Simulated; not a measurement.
Geometry relaxation, with input and output: CH2BClFO

The run: geometry relaxation of CH2BClFO, multiplicity 2. Method and program: B3LYP/def2-SVP, UKS.

Figures and captions count atoms from 1; the log counts them from 0 in places.

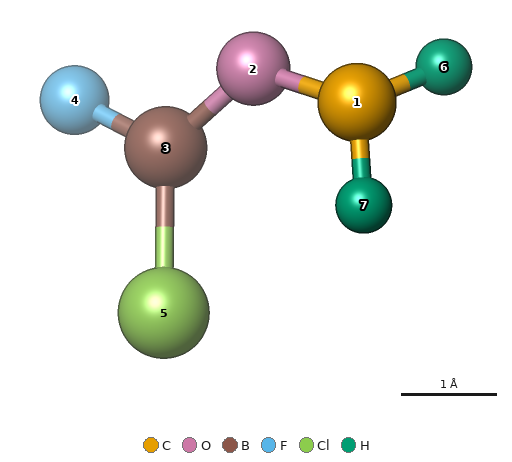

Figure 1. The input geometry (ball-and-stick view, seen at a tilt; atoms are numbered from 1 in the order of the input).

## Results in brief

| quantity | value |
| --- | --- |
| outcome | converged |
| total energy | −699.203947 hartree |
| basis functions | 84 |
| largest force | 0.005 eV/Å |
| ⟨S²⟩ | 0.754 |
| SCF solution under orbital rotations | stable |
| dipole moment | 1.69 D |
| hardware | 1 thread of AMD EPYC (Zen 5), 176 GiB of memory available, shared host |
| wall time | 28 s |
| peak memory | 0.23 GiB |

## Input file
```yaml
crystal:
  periodic: [false, false, false]
  atoms:
    - symbol: C
      position_ang: [0.662000, -0.415400, 0.804600]
    - symbol: O
      position_ang: [-0.122300, -0.654500, -0.347500]
    - symbol: B
      position_ang: [-0.782400, 0.264900, -1.051400]
    - symbol: F
      position_ang: [-1.466600, -0.129900, -2.108800]
    - symbol: Cl
      position_ang: [-0.801800, 1.985600, -0.658500]
    - symbol: H
      position_ang: [0.308900, -1.072800, 1.599700]
    - symbol: H
      position_ang: [0.593700, 0.623700, 1.130000]
basis:
  gaussian:
    orbitals: def2-SVP
magnetization:
  spin_polarized: true
  initial_magnetization: 1
hamiltonian:
  xc: {name: B3LYP}
relax: {}
```

Launch command:
```bash
dft run molecule.yaml --threads 1 --pin off --max-ram 3480MiB --events-out events.jsonl --progress --plain --runs-dir runs
```

## What the program printed
```
The last accepted step is kept in runs//last_step.txt (removed where the run ends without a failure and the disk answers)
Functional definition: B3LYP
  name "B3LYP"
  parameter a0 = 0.2
  parameter ax = 0.72
  parameter ac = 0.81
  exchange = (1 - a0 - ax)*slater_x + ax*b88_x + a0*exact_x
  correlation = (1 - ac)*vwn_rpa_c + ac*lyp_c
893 factors; integrals over basis functions are off by at most 3.7e-4 eV
mean field evaluation 1: about -19022.5836 eV, gradient 3.0e1 eV
mean field evaluation 2: about -19018.9291 eV, gradient 4.5e1 eV
mean field evaluation 4: about -19025.9140 eV, gradient 2.0e0 eV
mean field evaluation 8: about -19025.9795 eV, gradient 7.8e-2 eV
mean field evaluation 16: about -19025.9795 eV, gradient 4.7e-5 eV
mean field -19025.97949811 eV, -699.1918502834 hartree, gradient 4.7e-5 eV, S^2 0.752237; 0 other end points of the search recorded, 0 dependent functions left out
the calculation of the forces begins
reference -19025.97970084 eV, -699.1918577335 hartree; 24, 23 occupied and 60, 61 virtual orbitals, 893 factors
relax step   1: F+E_penalty+E_count = -19025.97949811 eV  Δ(F+E_penalty+E_count) = +0.000e0 eV  max|allowed force component| = 2.319e0 eV/Å  Δτ_max = 0.0000 Å  (29 SCF iters, accepted)
these checks for a lower state are left out or cut short: starts, cluster_reference, orbital_swaps, neighbouring_geometries, increment
893 factors; integrals over basis functions are off by at most 4.5e-4 eV
mean field -19026.19976953 eV, -699.1999451087 hartree, gradient 1.4e-5 eV, S^2 0.752938; 0 other end points of the search recorded, 0 dependent functions left out
the calculation of the forces begins
reference -19026.19997485 eV, -699.1999526542 hartree; 24, 23 occupied and 60, 61 virtual orbitals, 893 factors
relax step   2: F+E_penalty+E_count = -19026.19976953 eV  Δ(F+E_penalty+E_count) = -2.203e-1 eV  max|allowed force component| = 1.045e0 eV/Å  Δτ_max = 0.1703 Å  (31 SCF iters, accepted)
these checks for a lower state are left out or cut short: starts, cluster_reference, orbital_swaps, neighbouring_geometries, increment
893 factors; integrals over basis functions are off by at most 4.3e-4 eV
mean field -19026.17463786 eV, -699.1990215369 hartree, gradient 2.2e-5 eV, S^2 0.753436; 0 other end points of the search recorded, 0 dependent functions left out
the calculation of the forces begins
reference -19026.17484423 eV, -699.1990291209 hartree; 24, 23 occupied and 60, 61 virtual orbitals, 893 factors
relax step   3: F+E_penalty+E_count = -19026.17463786 eV  Δ(F+E_penalty+E_count) = +2.513e-2 eV  max|allowed force component| = 1.125e0 eV/Å  Δτ_max = 0.1508 Å  (32 SCF iters, rejected (line search))
these checks for a lower state are left out or cut short: starts, cluster_reference, orbital_swaps, neighbouring_geometries, increment
893 factors; integrals over basis functions are off by at most 4.2e-4 eV
mean field evaluation 32: about -19026.1517 eV, gradient 3.0e0 eV
mean field -19026.27515073 eV, -699.2027153167 hartree, gradient 1.3e-5 eV, S^2 0.753051; 0 other end points of the search recorded, 0 dependent functions left out
the calculation of the forces begins
reference -19026.27535608 eV, -699.2027228633 hartree; 24, 23 occupied and 60, 61 virtual orbitals, 893 factors
relax step   4: F+E_penalty+E_count = -19026.27515073 eV  Δ(F+E_penalty+E_count) = -7.538e-2 eV  max|allowed force component| = 4.167e-1 eV/Å  Δτ_max = 0.0750 Å  (33 SCF iters, accepted)
these checks for a lower state are left out or cut short: starts, cluster_reference, orbital_swaps, neighbouring_geometries, increment
893 factors; integrals over basis functions are off by at most 4.0e-4 eV
mean field -19026.30071128 eV, -699.2036546498 hartree, gradient 1.1e-5 eV, S^2 0.753294; 0 other end points of the search recorded, 0 dependent functions left out
the calculation of the forces begins
reference -19026.30091690 eV, -699.2036622063 hartree; 24, 23 occupied and 60, 61 virtual orbitals, 893 factors
relax step   5: F+E_penalty+E_count = -19026.30071128 eV  Δ(F+E_penalty+E_count) = -2.556e-2 eV  max|allowed force component| = 1.210e-1 eV/Å  Δτ_max = 0.0995 Å  (33 SCF iters, accepted)
these checks for a lower state are left out or cut short: starts, cluster_reference, orbital_swaps, neighbouring_geometries, increment
893 factors; integrals over basis functions are off by at most 3.9e-4 eV
mean field -19026.30805867 eV, -699.2039246614 hartree, gradient 2.3e-5 eV, S^2 0.753556; 0 other end points of the search recorded, 0 dependent functions left out
the calculation of the forces begins
reference -19026.30826506 eV, -699.2039322460 hartree; 24, 23 occupied and 60, 61 virtual orbitals, 893 factors
relax step   6: F+E_penalty+E_count = -19026.30805867 eV  Δ(F+E_penalty+E_count) = -7.347e-3 eV  max|allowed force component| = 4.096e-2 eV/Å  Δτ_max = 0.1498 Å  (31 SCF iters, accepted)
these checks for a lower state are left out or cut short: starts, cluster_reference, orbital_swaps, neighbouring_geometries, increment
893 factors; integrals over basis functions are off by at most 3.9e-4 eV
mean field -19026.30811434 eV, -699.2039267070 hartree, gradient 1.9e-5 eV, S^2 0.753553; 0 other end points of the search recorded, 0 dependent functions left out
the calculation of the forces begins
reference -19026.30832058 eV, -699.2039342865 hartree; 24, 23 occupied and 60, 61 virtual orbitals, 893 factors
relax step   7: F+E_penalty+E_count = -19026.30811434 eV  Δ(F+E_penalty+E_count) = -5.566e-5 eV  max|allowed force component| = 9.717e-2 eV/Å  Δτ_max = 0.0243 Å  (33 SCF iters, accepted)
these checks for a lower state are left out or cut short: starts, cluster_reference, orbital_swaps, neighbouring_geometries, increment
893 factors; integrals over basis functions are off by at most 3.9e-4 eV
mean field -19026.30811827 eV, -699.2039268515 hartree, gradient 3.4e-5 eV, S^2 0.753553; 0 other end points of the search recorded, 0 dependent functions left out
the calculation of the forces begins
reference -19026.30832453 eV, -699.2039344314 hartree; 24, 23 occupied and 60, 61 virtual orbitals, 893 factors
relax step   8: F+E_penalty+E_count = -19026.30811827 eV  Δ(F+E_penalty+E_count) = -3.933e-6 eV  max|allowed force component| = 9.339e-2 eV/Å  Δτ_max = 0.0005 Å  (22 SCF iters, accepted)
these checks for a lower state are left out or cut short: starts, cluster_reference, orbital_swaps, neighbouring_geometries, increment
893 factors; integrals over basis functions are off by at most 3.9e-4 eV
mean field evaluation 64: about -19026.2489 eV, gradient 1.0e0 eV
mean field -19026.30798565 eV, -699.2039219780 hartree, gradient 1.9e-5 eV, S^2 0.753560; 0 other end points of the search recorded, 0 dependent functions left out
the calculation of the forces begins
reference -19026.30819196 eV, -699.2039295598 hartree; 24, 23 occupied and 60, 61 virtual orbitals, 893 factors
relax step   9: F+E_penalty+E_count = -19026.30798565 eV  Δ(F+E_penalty+E_count) = +1.326e-4 eV  max|allowed force component| = 1.272e-1 eV/Å  Δτ_max = 0.0259 Å  (33 SCF iters, rejected (line search))
these checks for a lower state are left out or cut short: starts, cluster_reference, orbital_swaps, neighbouring_geometries, increment
893 factors; integrals over basis functions are off by at most 3.9e-4 eV
mean field -19026.30842495 eV, -699.2039381217 hartree, gradient 1.7e-5 eV, S^2 0.753554; 0 other end points of the search recorded, 0 dependent functions left out
the calculation of the forces begins
reference -19026.30863119 eV, -699.2039457009 hartree; 24, 23 occupied and 60, 61 virtual orbitals, 893 factors
relax step  10: F+E_penalty+E_count = -19026.30842495 eV  Δ(F+E_penalty+E_count) = -3.067e-4 eV  max|allowed force component| = 1.858e-2 eV/Å  Δτ_max = 0.0129 Å  (27 SCF iters, accepted)
these checks for a lower state are left out or cut short: starts, cluster_reference, orbital_swaps, neighbouring_geometries, increment
893 factors; integrals over basis functions are off by at most 3.9e-4 eV
mean field -19026.30845393 eV, -699.2039391870 hartree, gradient 1.0e-5 eV, S^2 0.753557; 0 other end points of the search recorded, 0 dependent functions left out
the calculation of the forces begins
reference -19026.30866017 eV, -699.2039467661 hartree; 24, 23 occupied and 60, 61 virtual orbitals, 893 factors
relax step  11: F+E_penalty+E_count = -19026.30845393 eV  Δ(F+E_penalty+E_count) = -2.899e-5 eV  max|allowed force component| = 3.815e-3 eV/Å  Δτ_max = 0.0067 Å  (27 SCF iters, accepted)
893 factors; integrals over basis functions are off by at most 3.9e-4 eV
mean field evaluation 96: about -19026.3085 eV, gradient 3.6e-3 eV
```

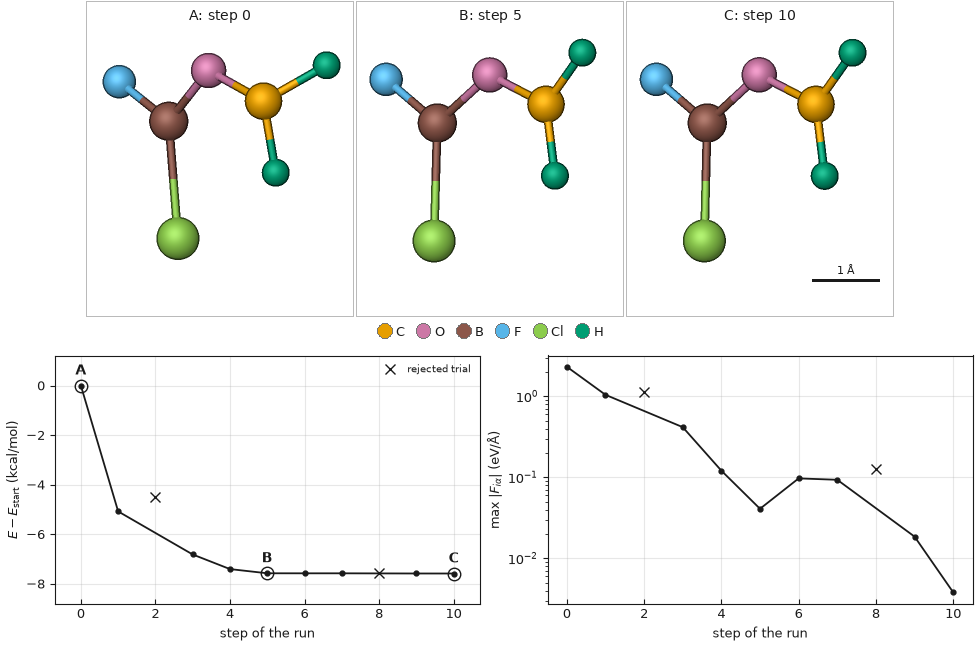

Figure 2. Frames of the relaxation (ball-and-stick view, seen at a tilt) above the curves, on which the letters mark them (the first geometry is step 0 here and step 1 in the log).

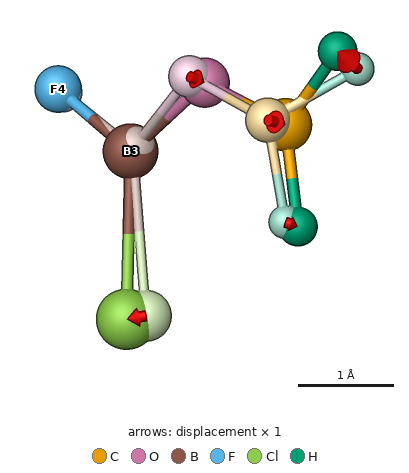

Figure 3. Start (faint) and end (solid) with the displacements as red arrows, at true length (ball-and-stick view, seen at a tilt). The two geometries are laid on each other by the best rigid fit. The largest move after the best rigid fit is that of H6, 0.45 Å. By element the largest moves are H 0.45 Å, C 0.30 Å, O 0.22 Å, Cl 0.21 Å, F 0.06 Å, B 0.06 Å. Among the contacts that change: C1–O2 1.414 → 1.355 Å, O2–B3 1.333 → 1.349 Å, B3–Cl5 1.765 → 1.769 Å. Among the angles that change: H6–C1–H7 109.7° → 125.0°, O2–C1–H7 111.7° → 119.4°, O2–C1–H6 108.2° → 115.5°. The energy falls by 7.59 kcal/mol in 10 geometry steps. The largest force component goes from 2.3 to 0.0038 eV/Å. The line search rejected the trial steps at points 2, 8 (counted from 0) and went back. (Atoms are counted from 1 in the order of the input.)

```
mean field -19026.30845393 eV, -699.2039391870 hartree, gradient 1.0e-5 eV, S^2 0.753557; 1 other end points of the search recorded, 0 dependent functions left out
the calculation of the forces begins
reference -19026.30866017 eV, -699.2039467661 hartree; 24, 23 occupied and 60, 61 virtual orbitals, 893 factors
Total energy: -19026.30866017 eV, -699.2039467661 hartree
Atom 0 at     0.391337    -0.372014     0.925991 Å, force    -0.001115    -0.002821     0.000013 eV/Å
Atom 1 at    -0.293319    -0.601037    -0.220899 Å, force     0.001251     0.003815     0.002107 eV/Å
Atom 2 at    -0.815015     0.297609    -1.081686 Å, force     0.000609    -0.002610     0.001055 eV/Å
Atom 3 at    -1.441929    -0.161963    -2.148606 Å, force     0.000128     0.000775     0.000255 eV/Å
Atom 4 at    -0.695047     2.046156    -0.840882 Å, force     0.000173    -0.000204    -0.000179 eV/Å
Atom 5 at     0.695456    -1.261341     1.474669 Å, force    -0.000121     0.001530    -0.001572 eV/Å
Atom 6 at     0.550015     0.654191     1.259513 Å, force    -0.000924    -0.000484    -0.001678 eV/Å
Dipole moment:     0.172987    -0.006329     0.307328 e Å
```

## Trajectory as extended XYZ (Å, eV, eV/Å), 11 frames, from step=1 to step=11
```
7
Properties=species:S:1:pos:R:3:forces:R:3 step=1 energy=-19025.97950
C     0.6620   -0.4154    0.8046   -2.3188   0.1017  -0.6543
O    -0.1223   -0.6545   -0.3475    1.2840  -0.2792   1.2810
B    -0.7824    0.2649   -1.0514   -0.2362   0.3386  -0.5592
F    -1.4666   -0.1299   -2.1088   -0.0342  -0.0778  -0.0548
Cl   -0.8018    1.9856   -0.6585   -0.0108   0.2071   0.0683
H     0.3089   -1.0728    1.5997    0.6168  -0.7214   0.1144
H     0.5937    0.6237    1.1300    0.6993   0.4311  -0.1953
7
Properties=species:S:1:pos:R:3:forces:R:3 step=2 energy=-19026.19977
C     0.5552   -0.3965    0.8412   -0.9088  -0.3886   0.2819
O    -0.1816   -0.6353   -0.3171    0.7487   0.1611   1.0454
B    -0.7787    0.2867   -1.0950   -0.4281   0.0487   0.0035
F    -1.4637   -0.1353   -2.1427    0.1707  -0.0380  -0.0652
Cl   -0.8187    2.0158   -0.7216    0.1234   0.0457  -0.0203
H     0.4269   -1.1917    1.6305    0.2539   0.6005  -0.9292
H     0.6522    0.6580    1.1728    0.0403  -0.4295  -0.3161
7
Properties=species:S:1:pos:R:3:forces:R:3 step=3 energy=-19026.17464 accepted=F
C     0.4923   -0.3777    0.8606    0.0062  -0.8333   1.0661
O    -0.2239   -0.6218   -0.2726   -0.3559   0.2516   0.4352
B    -0.8797    0.2843   -1.0334    0.8169   0.1478  -1.1223
F    -1.4118   -0.1417   -2.1791   -0.1226   0.0592   0.6731
Cl   -0.7521    2.0483   -0.7983   -0.2513  -0.3315   0.2015
H     0.5549   -1.2565    1.5844   -0.0237   1.1253  -1.0321
H     0.6118    0.6667    1.2065   -0.0696  -0.4190  -0.2215
7
Properties=species:S:1:pos:R:3:forces:R:3 step=4 energy=-19026.27515
C     0.5194   -0.3948    0.8605   -0.4167  -0.0619  -0.0077
O    -0.2158   -0.6142   -0.2753    0.2808  -0.0115   0.4076
B    -0.7968    0.2938   -1.0842   -0.2021   0.0585  -0.0302
F    -1.4400   -0.1478   -2.1504    0.1023  -0.0188   0.0077
Cl   -0.8054    2.0356   -0.7606    0.0818  -0.0437   0.0056
H     0.4874   -1.2157    1.5932    0.0911   0.1408  -0.3238
H     0.6429    0.6447    1.1848    0.0629  -0.0634  -0.0593
7
Properties=species:S:1:pos:R:3:forces:R:3 step=5 energy=-19026.30071
C     0.4715   -0.3822    0.8826   -0.1204  -0.0844   0.0293
O    -0.2606   -0.6043   -0.2413    0.0712   0.0253   0.0862
B    -0.8109    0.2974   -1.0812   -0.0531   0.0431   0.0122
F    -1.4273   -0.1576   -2.1563    0.0242  -0.0056   0.0012
Cl   -0.7701    2.0464   -0.7982    0.0409  -0.0771   0.0023
H     0.5706   -1.2448    1.5470    0.0250   0.0678  -0.1210
H     0.6184    0.6468    1.2155    0.0122   0.0309  -0.0103
7
Properties=species:S:1:pos:R:3:forces:R:3 step=6 energy=-19026.30806
C     0.3912   -0.3731    0.9264    0.0012   0.0202   0.0220
O    -0.3021   -0.5993   -0.2157    0.0153   0.0139   0.0002
B    -0.8183    0.2986   -1.0812    0.0410   0.0109   0.0398
F    -1.4359   -0.1613   -2.1518   -0.0391  -0.0350  -0.0408
Cl   -0.6989    2.0476   -0.8473    0.0076   0.0090   0.0198
H     0.6997   -1.2619    1.4729   -0.0091  -0.0230  -0.0099
H     0.5558    0.6509    1.2648   -0.0169   0.0040  -0.0312
7
Properties=species:S:1:pos:R:3:forces:R:3 step=7 energy=-19026.30811
C     0.3973   -0.3726    0.9235    0.0073   0.0046   0.0036
O    -0.2849   -0.5986   -0.2253   -0.0077  -0.0031   0.0305
B    -0.8152    0.2990   -1.0808   -0.0331  -0.0282  -0.0972
F    -1.4401   -0.1635   -2.1501    0.0344   0.0267   0.0634
Cl   -0.7086    2.0475   -0.8390    0.0036   0.0074   0.0133
H     0.6776   -1.2626    1.4831    0.0073  -0.0088  -0.0005
H     0.5655    0.6524    1.2566   -0.0118   0.0013  -0.0131
7
Properties=species:S:1:pos:R:3:forces:R:3 step=8 energy=-19026.30812
C     0.3972   -0.3725    0.9237    0.0052   0.0051  -0.0001
O    -0.2849   -0.5984   -0.2253   -0.0084  -0.0068   0.0290
B    -0.8153    0.2989   -1.0811   -0.0311  -0.0271  -0.0934
F    -1.4402   -0.1634   -2.1506    0.0368   0.0263   0.0674
Cl   -0.7086    2.0472   -0.8387    0.0025   0.0094   0.0115
H     0.6778   -1.2626    1.4832    0.0068  -0.0089  -0.0014
H     0.5655    0.6525    1.2568   -0.0117   0.0019  -0.0130
7
Properties=species:S:1:pos:R:3:forces:R:3 step=9 energy=-19026.30799 accepted=F
C     0.3899   -0.3724    0.9279   -0.0184   0.0150  -0.0116
O    -0.3024   -0.6007   -0.2148    0.0211   0.0245  -0.0589
B    -0.8128    0.2976   -1.0849   -0.0137  -0.0024   0.1272
F    -1.4393   -0.1617   -2.1506   -0.0036  -0.0197  -0.0432
Cl   -0.6959    2.0467   -0.8416    0.0172  -0.0107  -0.0141
H     0.7012   -1.2620    1.4720   -0.0045   0.0012   0.0009
H     0.5509    0.6541    1.2600    0.0019  -0.0079  -0.0003
7
Properties=species:S:1:pos:R:3:forces:R:3 step=10 energy=-19026.30842
C     0.3948   -0.3723    0.9245   -0.0016   0.0042  -0.0021
O    -0.2909   -0.6001   -0.2220    0.0001  -0.0027   0.0095
B    -0.8151    0.2980   -1.0815   -0.0054  -0.0034  -0.0186
F    -1.4414   -0.1624   -2.1489    0.0063   0.0044   0.0123
Cl   -0.6992    2.0466   -0.8404    0.0015   0.0010   0.0034
H     0.6894   -1.2620    1.4776    0.0020   0.0002  -0.0011
H     0.5539    0.6538    1.2589   -0.0029  -0.0036  -0.0034
7
Properties=species:S:1:pos:R:3:forces:R:3 step=11 energy=-19026.30845
C     0.3913   -0.3720    0.9260   -0.0011  -0.0028   0.0000
O    -0.2933   -0.6010   -0.2209    0.0013   0.0038   0.0021
B    -0.8150    0.2976   -1.0817    0.0006  -0.0026   0.0011
F    -1.4419   -0.1620   -2.1486    0.0001   0.0008   0.0003
Cl   -0.6950    2.0462   -0.8409    0.0002  -0.0002  -0.0002
H     0.6955   -1.2613    1.4747   -0.0001   0.0015  -0.0016
H     0.5500    0.6542    1.2595   -0.0009  -0.0005  -0.0017
```

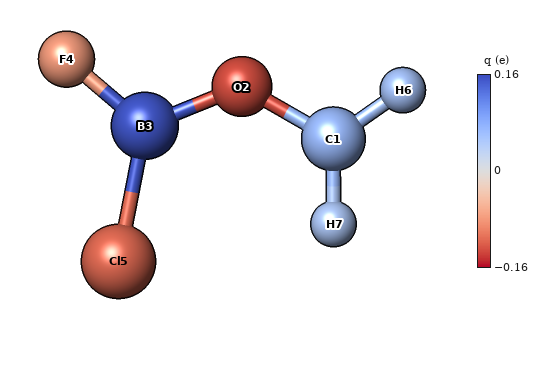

Figure 4. Mulliken charges, as the colour of each atom (ball-and-stick view, seen on its broad side; atoms are numbered from 1 in the order of the input). By element: C +0.07, O −0.13, B +0.15, F −0.08, Cl −0.11 and H +0.05 e.
